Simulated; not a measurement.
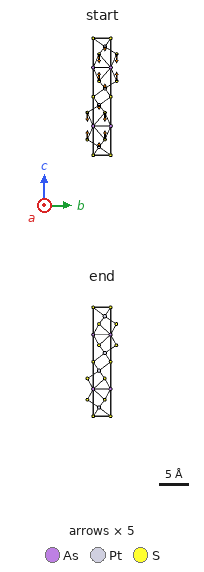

The structure of crystalline AsPt2S3 (built on the MAX phase (312) type) (coarse preliminary run) before (top) and after (bottom) a relaxation, at one scale. The orange arrows give the displacements (the part carried along by the change of the cell is left out), magnified 5 times.

The picture is a ball-and-stick view of the cell of the calculation, seen along the a axis.

Case: MAX phase (312) type (P6_3/mmc, No. 194).

Computed with DFT PBE, scalar-relativistic, plane waves, PAW. Set-up: plane-wave cutoff 420 eV; k-point mesh 6 × 6 × 1; occupations gaussian; smearing width 0.1 eV; no spin polarisation; cell and atoms relaxed; force threshold 0.04 eV/Å; at most 70 steps.

Question: What changed between the two?

Answer: The energy falls by 66.5 meV per atom in 5 accepted moves (6 points after the start). Largest force component: 0.99 eV/Å at the start, 0.017 eV/Å at the end. Pressure: −2.51 GPa at the start and −0.03 GPa at the end. At 1 point the geometry stayed and the basis and grid were re-selected for the new cell (energy shift of 0.3 meV per atom at most each time). The largest moves relative to the cell, 0.33 Å, are those of S atoms. By element the largest moves are S 0.33 Å, Pt 0.17 Å. As stays in place. The volume changes by −9.0 %, with a = b 3.558 → 3.520 Å (−1.1 %), c 20.516 → 19.096 Å (−6.9 %). Some distances before and after: As–S 3.128 → 2.756 Å, As–As 3.558 → 3.520 Å, Pt–S 2.530 → 2.555 Å, Pt–S 2.427 → 2.447 Å. Bond angles that change, for instance: S–Pt–S 88.1° → 90.4°, Pt–S–Pt 90.6° → 92.9°, S–Pt–S 89.4° → 87.1°. The space group stays P6_3/mmc (No. 194). The run took 17 s on 1 thread of AMD EPYC 9R45 96-Core Processor (Zen 5), with other jobs on the host, peak memory 0.6 GiB.
